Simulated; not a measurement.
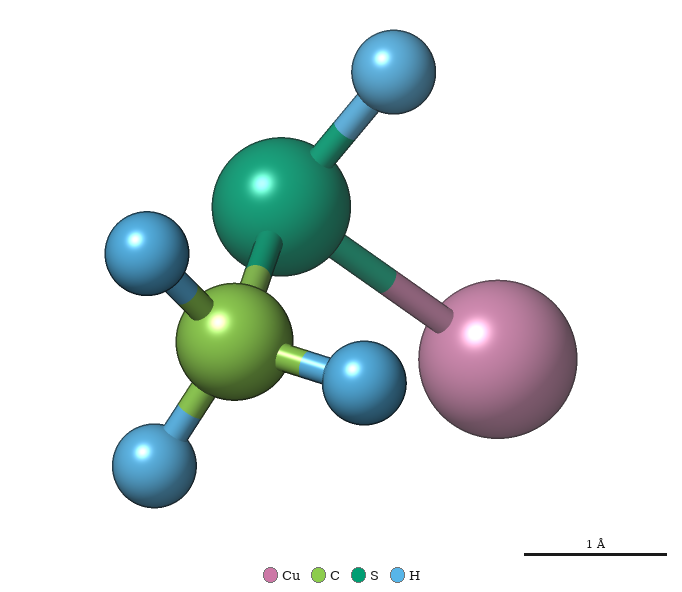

Rendered structure (ball-and-stick style). Every bond is drawn as one stick, whatever its order.

Charge +1, singlet. The geometry was computed by an optimisation with PBE0-D4/def2-TZVP.

> Which formula does it have?

CH4CuS(+), 7 atoms: 1 carbon, 4 hydrogen, 1 copper and 1 sulfur.

> What is the point group of this geometry?

C1.

> How many sets of symmetry-equivalent atoms are there?

7: 1 Cu, 1 C, 1 S, 1 H, 1 H, 1 H, 1 H.

> How many bonds of each kind are drawn?

3 C–H, 1 C–S, 1 Cu–S, 1 S–H. Sticks follow a distance rule.

The parts below concern this one geometry. Atoms keep their numbers from picture to picture.

### Shape

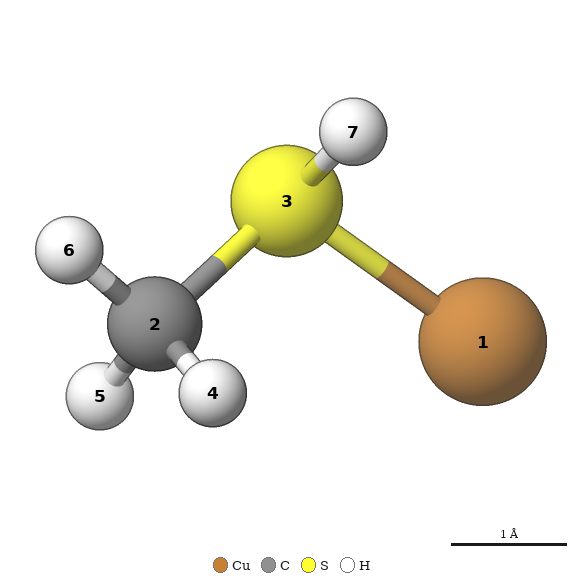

Give these bond angles: S3–C2–H4, S3–C2–H5, S3–C2–H6, H4–C2–H5, H4–C2–H6, H5–C2–H6, Cu1–S3–C2, Cu1–S3–H7, C2–S3–H7.

```tsv
angle	degrees
S3–C2–H4	111.9
S3–C2–H5	106.5
S3–C2–H6	107.1
H4–C2–H5	110.7
H4–C2–H6	111.1
H5–C2–H6	109.4
Cu1–S3–C2	108.0
Cu1–S3–H7	98.2
C2–S3–H7	98.8
```

### Electronic properties

Properties computed with RHF-CCSD(T), frozen core with 3s3p of Cu, Zn/def2-SVP.

> What is the T1 diagnostic?

0.018.

### Charges

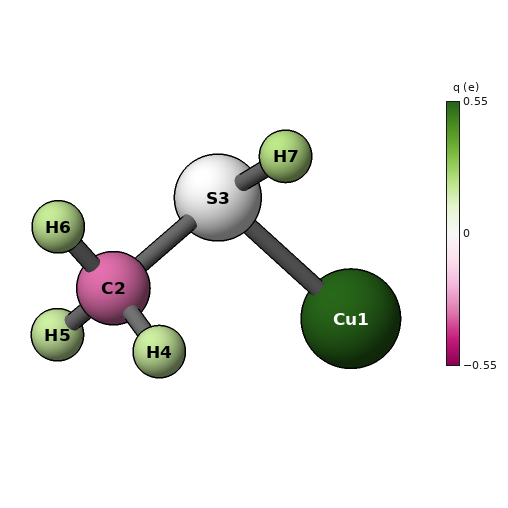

Atoms are coloured by their Mulliken charges. Level of theory: RKS PBE0-D4/def2-TZVP.

List the Mulliken charges.

```tsv
atom	value (e)
Cu1	0.55
C2	−0.34
S3	0.00
H4	0.19
H5	0.19
H6	0.20
H7	0.22
```

### Thermal motion

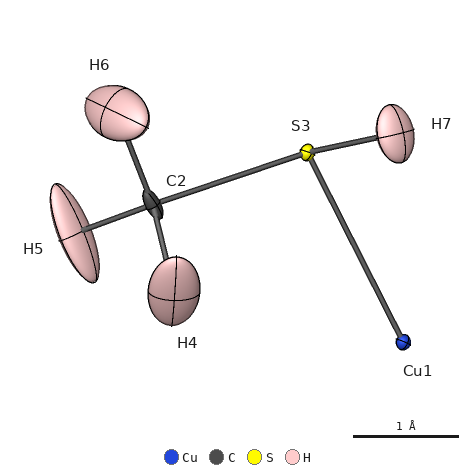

Displacement ellipsoids at the 50 % level, from the internal vibrations of the free molecule (harmonic, no overall translation or rotation; no half-axis is drawn under 0.075 Å). Vibrations computed with RKS PBE0-D4/def2-TZVP. Temperature: 298 K.

Give the displacement parameters, one line for each set of equivalent atoms.

```csv
atom,U_eq (Å²),rms amplitudes (Å)
Cu1,0.00049,"0.007, 0.014, 0.035"
C2,0.0046,"0.020, 0.037, 0.110"
S3,0.0015,"0.019, 0.036, 0.052"
H4,0.0408,"0.081, 0.160, 0.301"
H5,0.0438,"0.074, 0.135, 0.328"
H6,0.0447,"0.106, 0.166, 0.309"
H7,0.0197,"0.081, 0.139, 0.183"
```

Mulliken values depend strongly on the basis set and can even reverse the polarity of a bond.

Time and hardware: 3 timed runs behind this (inputs of 7 atoms) needed 0.7 to 24 s of wall time each, on 4 threads of AMD EPYC 9R45. For example: PBE0-D4/def2-TZVP relaxation, 16 s; PBE0-D4/def2-TZVP vibrational analysis, 24 s. Launch command: `dft run in.yaml --threads 4 --pin off --events-out ev --progress --plain --max-ram 9574MiB`. This isn't a like-for-like benchmark. The hosts were shared, and the program was a development build.
